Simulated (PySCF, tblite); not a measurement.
# C₃H₁₁GeOSi radical: geometry, infrared bands and EPR parameters

What infrared bands and EPR parameters should C₃H₁₁GeOSi radical (`CC[CH2][GeH2][O][SiH2]`) show?

Programs: tblite 0.8.0 and PySCF 2.14.0, with density-fitted response routines of our own. Each step states its level of theory. These are calculated values for one molecule in the gas phase, unless marked as measured. Atoms count from 0, in the outputs and in this text.

### Step 1. The molecule as given

17 atoms, charge 0, multiplicity 2; geometry from: force field or distance geometry start.

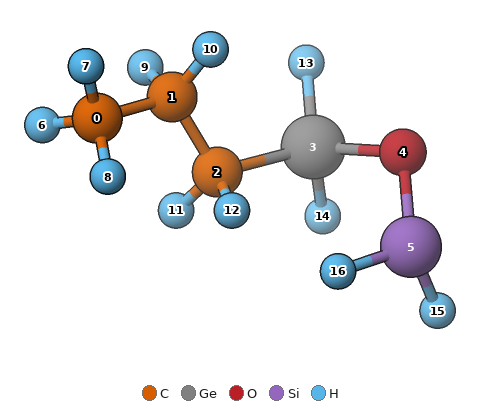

As it starts; carbon orange, germanium grey, oxygen red, silicon purple, hydrogen blue, atoms numbered.

### Step 2. Geometry optimisation with GFN2-xTB

Job settings and geometry (Å):

```
{"job": {"kind": "relax", "xc": "GFN2-xTB", "basis": "xTB"}, "charge": 0, "multiplicity": 2}
C     -2.372900    -0.995900     0.424000
C     -1.412400     0.196600     0.394900
C     -0.159900    -0.093300    -0.389400
Ge     1.087800     1.407800    -0.444700
O      2.355900     1.120400     0.823900
Si     3.155700    -0.377600     0.570400
H     -3.072500    -0.940200    -0.433800
H     -2.974200    -0.941800     1.370500
H     -1.805200    -1.947900     0.364100
H     -1.973000     0.978300    -0.173000
H     -1.251100     0.633000     1.387600
H     -0.418700    -0.308100    -1.469600
H      0.296500    -1.013400    -0.000600
H      0.381800     2.771700    -0.245700
H      1.816000     1.366700    -1.803500
H      4.081900    -0.337500    -0.563900
H      2.257300    -1.506700     0.477900
```

Started as:

```
OMP_NUM_THREADS=1 python probes_run.py task.json out
```

This one command runs all jobs of the session in turn.

What it wrote:

```text
step      E/eV     max force
  0    -537.04074    1.873
  1    -537.21298    1.205
  2    -537.29106    0.644
  3    -537.32793    0.688
  4    -537.40142    0.453
  5    -537.42077    0.386
  6    -537.45528    0.330
  7    -537.47600    0.341
  8    -537.50627    0.359
  9    -537.52795    0.356
 10    -537.54512    0.235
 11    -537.55567    0.214
 12    -537.56518    0.209
 13    -537.57429    0.216
 14    -537.58157    0.192
 15    -537.58797    0.236
 16    -537.59577    0.260
 17    -537.60597    0.300
 18    -537.61796    0.339
 19    -537.63021    0.282
 20    -537.64104    0.269
 21    -537.64969    0.254
 22    -537.65682    0.194
 23    -537.66302    0.204
 24    -537.66873    0.170
 25    -537.67416    0.213
 26    -537.67915    0.202
 27    -537.68387    0.214
 28    -537.68827    0.237
 29    -537.69203    0.161
 30    -537.69492    0.138
 31    -537.69713    0.113
 32    -537.69930    0.163
 33    -537.70165    0.161
 34    -537.70364    0.121
 35    -537.70501    0.091
 36    -537.70608    0.095
 37    -537.70719    0.105
 38    -537.70826    0.080
 39    -537.70896    0.065
 40    -537.70940    0.050
 41    -537.70978    0.053
 42    -537.71018    0.048
 43    -537.71048    0.036
 44    -537.71066    0.032
 45    -537.71076    0.032
 46    -537.71085    0.031
 47    -537.71100    0.039
 48    -537.71122    0.051
 49    -537.71149    0.052
 50    -537.71180    0.036
 51    -537.71211    0.042
 52    -537.71241    0.048
 53    -537.71275    0.061
 54    -537.71311    0.052
 55    -537.71347    0.050
 56    -537.71379    0.044
 57    -537.71408    0.045
 58    -537.71434    0.042
 59    -537.71453    0.040
 60    -537.71470    0.032
 61    -537.71487    0.033
 62    -537.71508    0.044
 63    -537.71530    0.036
 64    -537.71548    0.034
 65    -537.71562    0.027
 66    -537.71576    0.041
 67    -537.71598    0.050
 68    -537.71624    0.041
 69    -537.71650    0.045
 70    -537.71673    0.043
 71    -537.71696    0.039
 72    -537.71722    0.036
 73    -537.71745    0.032
 74    -537.71764    0.034
 75    -537.71783    0.033
 76    -537.71807    0.044
 77    -537.71837    0.044
 78    -537.71869    0.035
 79    -537.71904    0.042
 80    -537.71955    0.064
 81    -537.72041    0.102
 82    -537.72177    0.128
 83    -537.72321    0.133
 84    -537.72232    0.178
 85    -537.72535    0.076
 86    -537.72620    0.084
 87    -537.72772    0.101
 88    -537.72907    0.108
 89    -537.73077    0.071
 90    -537.73222    0.135
 91    -537.73327    0.063
 92    -537.73398    0.057
 93    -537.73440    0.082
 94    -537.73494    0.072
 95    -537.73542    0.058
 96    -537.73609    0.051
 97    -537.73659    0.035
 98    -537.73693    0.041
 99    -537.73725    0.042
100    -537.73752    0.037
101    -537.73781    0.045
102    -537.73812    0.048
103    -537.73850    0.046
104    -537.73885    0.045
105    -537.73926    0.045
106    -537.73959    0.036
107    -537.73992    0.041
108    -537.74023    0.037
109    -537.74052    0.041
110    -537.74074    0.056
111    -537.74106    0.040
112    -537.74140    0.033
113    -537.74170    0.039
114    -537.74195    0.046
115    -537.74241    0.046
116    -537.74290    0.047
117    -537.74333    0.046
118    -537.74359    0.063
119    -537.74383    0.046
120    -537.74407    0.031
121    -537.74447    0.038
122    -537.74474    0.042
123    -537.74504    0.041
124    -537.74527    0.035
125    -537.74547    0.033
126    -537.74568    0.035
127    -537.74588    0.042
128    -537.74602    0.031
129    -537.74611    0.026
130    -537.74617    0.022
131    -537.74626    0.026
132    -537.74638    0.031
133    -537.74657    0.027
134    -537.74681    0.034
135    -537.74704    0.029
136    -537.74720    0.029
137    -537.74730    0.021
138    -537.74737    0.022
139    -537.74744    0.018
140    -537.74750    0.021
141    -537.74758    0.023
142    -537.74769    0.025
143    -537.74780    0.026
144    -537.74791    0.018
145    -537.74799    0.017
146    -537.74805    0.017
147    -537.74812    0.017
148    -537.74820    0.024
149    -537.74832    0.025
150    -537.74842    0.021
151    -537.74850    0.020
152    -537.74856    0.023
153    -537.74862    0.028
154    -537.74870    0.025
155    -537.74879    0.024
156    -537.74886    0.022
157    -537.74891    0.019
158    -537.74895    0.020
159    -537.74899    0.015
160    -537.74903    0.013
161    -537.74907    0.014
162    -537.74911    0.016
163    -537.74915    0.017
164    -537.74919    0.018
165    -537.74924    0.019
166    -537.74929    0.016
167    -537.74933    0.018
168    -537.74936    0.019
169    -537.74939    0.017
170    -537.74941    0.012
171    -537.74943    0.013
172    -537.74945    0.011
173    -537.74947    0.012
174    -537.74949    0.012
175    -537.74952    0.014
176    -537.74955    0.014
177    -537.74957    0.016
178    -537.74960    0.014
179    -537.74965    0.017
180    -537.74973    0.024
181    -537.74987    0.033
182    -537.75009    0.038
183    -537.75031    0.038
184    -537.75046    0.024
185    -537.75055    0.027
186    -537.75063    0.019
187    -537.75069    0.019
188    -537.75073    0.013
189    -537.75075    0.008
```

Along the way: (not every step is listed)

```tsv
step	energy from step 0 (eV)	largest force (eV/Å)
0	0.0000	1.8725
1	-0.1722	1.2046
2	-0.2503	0.6436
3	-0.2872	0.6879
4	-0.3607	0.4528
5	-0.3800	0.3860
6	-0.4145	0.3300
7	-0.4353	0.3406
8	-0.4655	0.3587
25	-0.6334	0.2132
42	-0.6694	0.0480
59	-0.6738	0.0404
76	-0.6773	0.0440
93	-0.6937	0.0816
110	-0.7000	0.0559
127	-0.7051	0.0424
144	-0.7072	0.0182
161	-0.7083	0.0136
178	-0.7089	0.0142
184	-0.7097	0.0237
185	-0.7098	0.0273
186	-0.7099	0.0193
187	-0.7099	0.0191
188	-0.7100	0.0128
189	-0.7100	0.0079
```

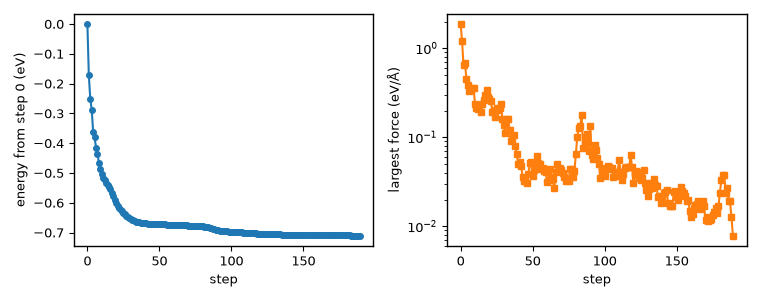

Energy and largest force along the relaxation.

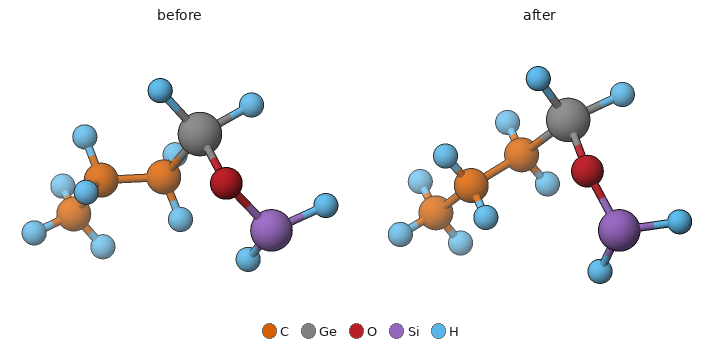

The geometry before (left) and after (right).

Distances of close pairs at the start and the end, largest changes first:

```tsv
bond	before (Å)	after (Å)	change (Å)
O4–Si5	1.717	1.621	-0.096
Ge3–O4	1.817	1.749	-0.067
C2–H11	1.131	1.092	-0.040
Ge3–H13	1.549	1.509	-0.040
C0–H7	1.123	1.088	-0.035
C2–Ge3	1.953	1.983	+0.030
C1–H9	1.117	1.094	-0.023
Ge3–H14	1.542	1.520	-0.023
```

The final coordinates are the input of the step that follows.

### Step 3. Harmonic vibrations with GFN2-xTB

Job settings and geometry (Å):

```
{"job": {"kind": "ir", "xc": "GFN2-xTB", "basis": "xTB"}, "charge": 0, "multiplicity": 2}
C     -2.333596    -0.995401     0.528268
C     -1.197492     0.019285     0.487815
C     -0.491793     0.028181    -0.863634
Ge     1.000275     1.333527    -0.914494
O      2.093441     1.000163     0.409992
Si     3.054895    -0.119655     1.080211
H     -3.077414    -0.766280    -0.232551
H     -2.820966    -0.983641     1.500416
H     -1.956666    -1.999784     0.344894
H     -1.593557     1.017429     0.695794
H     -0.471670    -0.214352     1.271272
H     -1.203734     0.270674    -1.654762
H     -0.097921    -0.967674    -1.082533
H      0.618399     2.763675    -0.621232
H      1.838360     1.270707    -2.180522
H      4.280402    -0.249017     0.297286
H      2.352040    -1.395806     1.222793
```

What it wrote:

```text
mode    cm-1     km/mol
  1      34.4      0.17
  2      37.4      1.51
  3      62.9      0.07
  4      89.7      2.27
  5      96.3      2.03
  6     143.4      1.74
  7     219.4      9.17
  8     232.6      0.48
  9     301.1      4.66
 10     402.3     39.97
 11     424.1     69.89
 12     576.5     38.01
 13     602.2     35.41
 14     629.9      1.01
 15     651.9     43.96
 16     675.1    313.04
 17     728.7    234.12
 18     756.3    150.93
 19     797.0    264.03
 20     832.4     16.15
 21     936.7    323.55
 22     942.7      0.92
 23     994.4     12.76
 24    1075.5      8.95
 25    1107.9     18.10
 26    1210.6      2.82
 27    1216.4      0.61
 28    1276.8      0.98
 29    1342.1      1.28
 30    1415.4      1.32
 31    1458.0      1.00
 32    1488.9      0.11
 33    1502.7      3.42
 34    1505.6      1.51
 35    1830.1    388.80
 36    1940.8    492.44
 37    2215.2    421.85
 38    2254.4    278.92
 39    2937.0     19.37
 40    2949.0     62.00
 41    2960.6     25.45
 42    2965.5     39.33
 43    3025.3     52.08
 44    3029.5     41.18
 45    3036.9     34.17
```

Which atoms move in the most intense modes:

```tsv
cm⁻¹	km/mol	atoms
675	313.0	H14 31 %, H13 20 %, H12 11 %, C2 11 %
729	234.1	H11 20 %, H12 19 %, H13 16 %, H9 11 %
797	264.0	H14 49 %, H13 48 %
937	323.6	O4 70 %, Si5 23 %
1830	388.8	H14 88 %, H13 11 %
1941	492.4	H13 88 %, H14 11 %
2215	421.9	H16 94 %
2254	278.9	H15 94 %
```

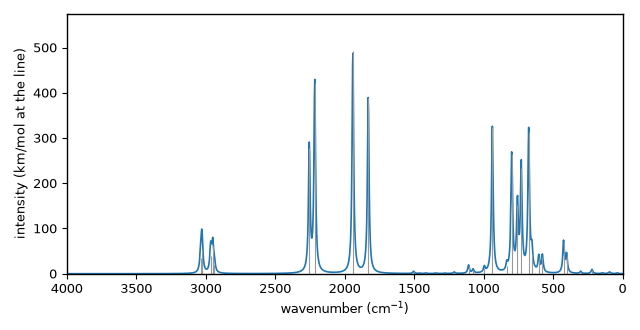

The infrared spectrum from these modes, unscaled. Lines are broadened to a width of 14 cm⁻¹ (Lorentzian).

### Step 4. g tensor and hyperfine couplings: B3LYP/def2-TZVP-core+pcH-1

The job, as its differences from that of step 3:

```diff
@@ -1,2 +1,2 @@
-{"job": {"kind": "ir", "xc": "GFN2-xTB", "basis": "xTB"}, "charge": 0, "multiplicity": 2}
+{"job": {"kind": "epr", "basis": "pcH-1"}, "charge": 0, "multiplicity": 2}
 C     -2.333596    -0.995401     0.528268
```

Method: UKS B3LYP, def2-TZVP-core on Ge, pcH-1 on C H O Si, non-relativistic, mean-field spin-orbit, GIAO.

What it wrote:

```text
UKS, coarse grid
  cycle   1  E = -2562.53090690  |g| = 1.48e+00
  cycle   2  E = -2561.91317040  |g| = 1.62e+00
  cycle   3  E = -2562.60855251  |g| = 6.66e-01
  cycle   4  E = -2562.75210026  |g| = 1.88e-01
  cycle   5  E = -2562.75894752  |g| = 5.60e-02
  cycle   6  E = -2562.75996933  |g| = 1.21e-02
  cycle   7  E = -2562.76003865  |g| = 3.01e-03
  cycle   8  E = -2562.76004271  |g| = 7.92e-04
UKS, final grid
  cycle   1  E = -2562.75998460  |g| = 6.82e-04
  cycle   2  E = -2562.75998449  |g| = 8.99e-04
  cycle   3  E = -2562.75998480  |g| = 1.43e-04
  cycle   4  E = -2562.75998480  |g| = 5.68e-05
  cycle   5  E = -2562.75998481  |g| = 1.88e-05
E = -2562.75998481 Eh   <S^2> = 0.7511 (exact 0.7500)
g shifts (ppm)      1          2          3
  rmc          -148       -148       -148
  gc             61         29         64
  oz_so       -1082        -88       1820
  total       -1169       -206       1737
hyperfine (MHz)  atom isotope    a_iso     a_fc   dipolar eigenvalues
    0   13C       0.04       0.04     -0.11     -0.09      0.20
    1   13C      -0.08      -0.08     -0.20     -0.19      0.38
    2   13C      -0.18      -0.18     -0.40     -0.14      0.54
    3  73Ge     -11.26     -11.39     -2.46      1.18      1.27
    4   17O     -60.05     -60.00    -22.50     10.70     11.80
    5  29Si    -609.47    -610.50   -154.39     76.95     77.45
    6    1H       0.01       0.01     -0.28     -0.27      0.55
    7    1H       0.00       0.00     -0.34     -0.32      0.66
    8    1H       0.00       0.00     -0.42     -0.42      0.84
    9    1H       0.05       0.04     -0.63     -0.57      1.20
   10    1H       0.06       0.06     -1.30     -1.26      2.56
   11    1H       0.30       0.30     -0.62     -0.41      1.02
   12    1H      -0.09      -0.09     -1.07     -0.79      1.86
   13    1H      -1.43      -1.43     -1.22     -0.93      2.15
   14    1H       3.77       3.76     -1.30     -0.99      2.29
   15    1H      92.79      92.78     -8.70      0.77      7.94
   16    1H      87.73      87.72     -8.78      0.63      8.15
```

Run time: 3.1 min. Hardware: 1 thread of Arm Neoverse V2, shared host; peak memory 1.4 GiB.

Principal g values 2.00115, 2.00211, 2.00406; g(iso) = 2.00244, against 2.00232 for a free electron.

Mean a(iso) over the nuclei that a row names, and the largest dipolar term of the row (other rows stand at the frozen geometry):

```tsv
nuclei	isotope	a(iso) (MHz)	a(iso) (G, at g = 2.0023)	largest dipolar term (MHz)
Si5	29Si	-609.5	-217.5	-154.4
H15, H16	1H	90.3	32.2	-8.8
O4	17O	-60.1	-21.4	-22.5
Ge3	73Ge	-11.3	-4.0	-2.5
H13, H14	1H	1.2	0.4	2.3
C2	13C	-0.2	-0.1	0.5
H11, H12	1H	0.1	0.0	1.9
C1	13C	-0.1	0.0	0.4
H9, H10	1H	0.1	0.0	2.6
C0	13C	0.0	0.0	0.2
H6, H7, H8	1H	0.0	0.0	0.8
```

Mulliken spin populations:

C0 0.00; C1 0.00; C2 0.00; Ge3 0.00; O4 0.04; Si5 0.89; H6 0.00; H7 0.00; H8 0.00; H9 0.00; H10 0.00; H11 0.00; H12 0.00; H13 0.00; H14 0.01; H15 0.03; H16 0.03

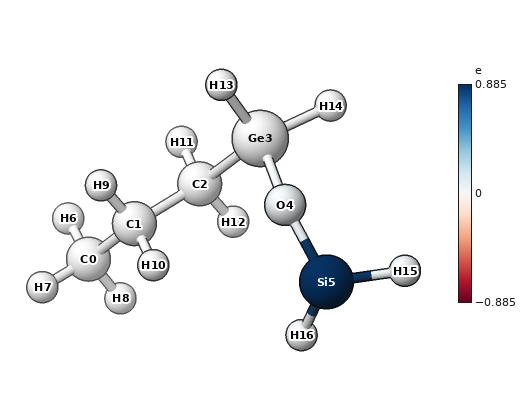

Mulliken spin populations, as colours on the atoms.

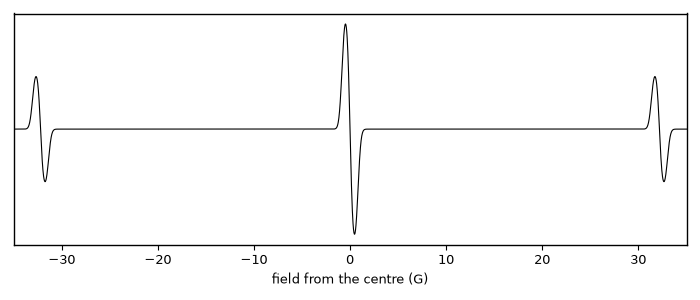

First-order isotropic spectrum (first derivative, main isotopes with spin only, couplings over 0.8 MHz, Gaussian width 0.3 G; couplings of the frozen geometry, rotation of groups not averaged beyond the rows shown).

Orbitals, density, ELF and potential are computed afterwards from the orbital file.

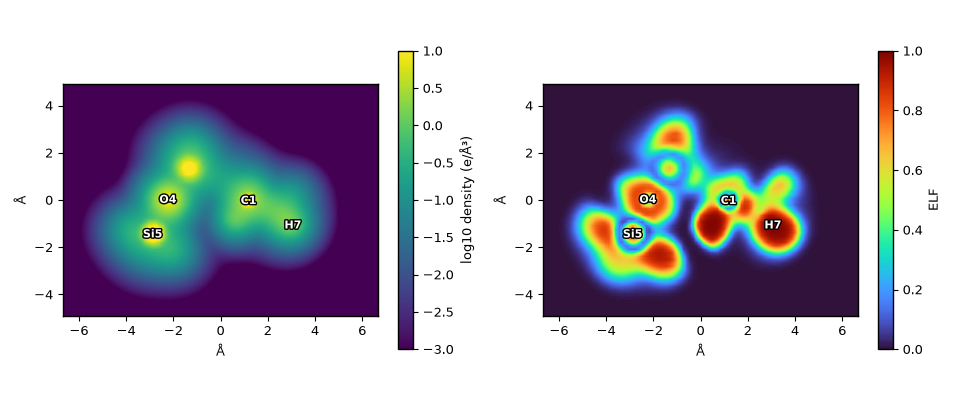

Density (left) and ELF (right) in a plane through or near 4 of the atoms.

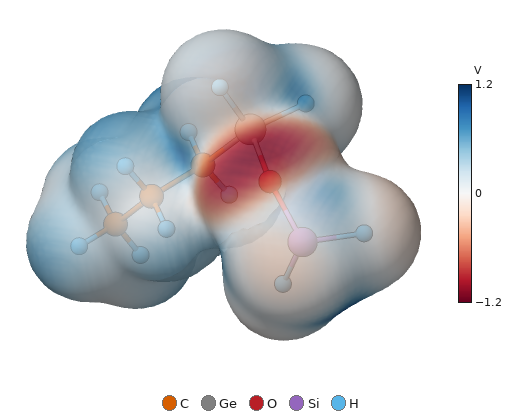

Electrostatic potential on the surface of density 0.002 e/bohr³; red is low, blue high. It runs from -0.97 V near O4 to 1.20 V near H14.

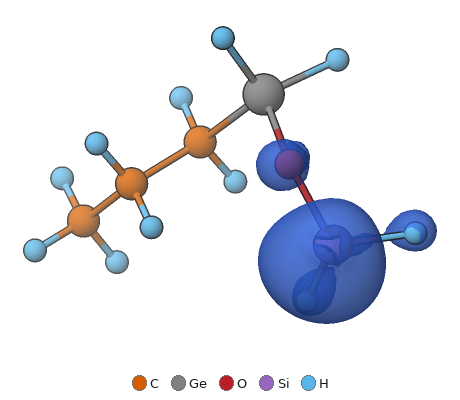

Spin density at ±0.04 e/Å³ (alpha excess blue, beta excess red).

### Step 5. What came out

```
                                                                  quantity                    value
                                 strongest single infrared mode (GFN2-xTB)    1941 cm⁻¹, 492 km/mol
                                              zero-point energy (GFN2-xTB)            78.5 kcal/mol
                                                            g(iso) (B3LYP)                  2.00244
                                                                      ⟨S²⟩       0.751 (exact 0.75)
                                        largest a(iso) (averaged by class)  29Si on Si5, -609.5 MHz
potential on the surface of density 0.002 e/bohr³, 1st and 99th percentile       -0.97 V and 1.20 V
```

Relaxing lowered the energy by 0.710 eV in 189 steps; the close pair that moved most is O4–Si5, from 1.717 to 1.621 Å. All 45 modes are real, so the xTB geometry is a minimum. The strongest single mode, at 1941 cm⁻¹, moves mainly H13. Unscaled tight-binding wavenumbers are off by several per cent, some by more. Its intensities can rank the bands wrongly. Si5 carries the largest spin population, 0.89 e. The isotropic g lies 0.1 ppt above the free-electron value. The hyperfine terms hold no scalar relativity, which the heavier nuclei need. These values are for one conformer; the search (at its own cheap level) found 2 more, at 0.36, 0.56 kcal/mol, and measured spectra average over such forms.
